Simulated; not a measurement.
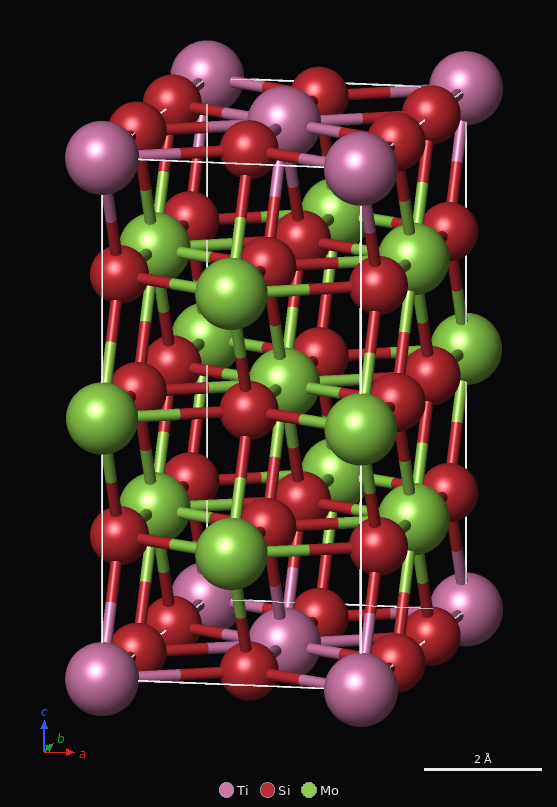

Drawn in the ball-and-stick manner and seen slightly off an axis. Thin lines show the conventional unit cell, with boundary atoms drawn in all their periodic places.

TiSi8Mo3, space group Cmmm (No. 65), a = 4.567 Å, b = 7.928 Å, c = 9.100 Å, α = 90.00°, β = 90.00°, γ = 90.00°. The starting point was a structure type filled with these elements by a generator (whether the compound takes this form wasn't checked). Earlier steps of the study, as a rule a relaxation of our own, may have changed the cell and positions, so they can lie some per cent off the listed ones. It was run through an electronic-structure code as a DFT input.

This one geometry was computed with an electronic-structure code (DFT, plane waves, PAW) at three levels of theory: PBEsol, PBE and r2SCAN.

### Which level gives the highest pressure at this volume, and what does that say about its equilibrium volume?

Highest: PBE (0.0 GPa), which points to the largest equilibrium volume. Lowest, with the smallest volume: PBEsol (-4.6 GPa). Levels within 0.5 GPa of each other can't be told apart.

### How does the band gap change with the level of theory?

All levels give a metal.

### Collect the results in a table.

| level | cutoff (eV) | k-mesh of the run's cell | gap (eV) | pressure (GPa) |
| --- | --- | --- | --- | --- |
| PBEsol | 420 | 10×10×4 | metal | -4.6 |
| PBE | 420 | 10×10×4 | metal | 0.0 |
| r2SCAN | 500 | 10×10×4 | metal | -3.3 |

Gaps are taken on the k-mesh, the band path or extra points of each run.

Wall time of the runs with 12 atoms in the input: PBE single point, 49 s; PBEsol single point, 49 s; r2SCAN single point, 87 s. They ran on 4 threads of Intel Xeon Platinum 8259CL (Skylake/Cascade Lake). Launch command: `dft run input.yaml --threads 4 --pin off --max-ram 8192MiB --backend cpu --events-out ev --progress --plain --runs-dir out`. Each time covers all that its run computed. The hosts were shared, so the times are rough. The program was a development build.
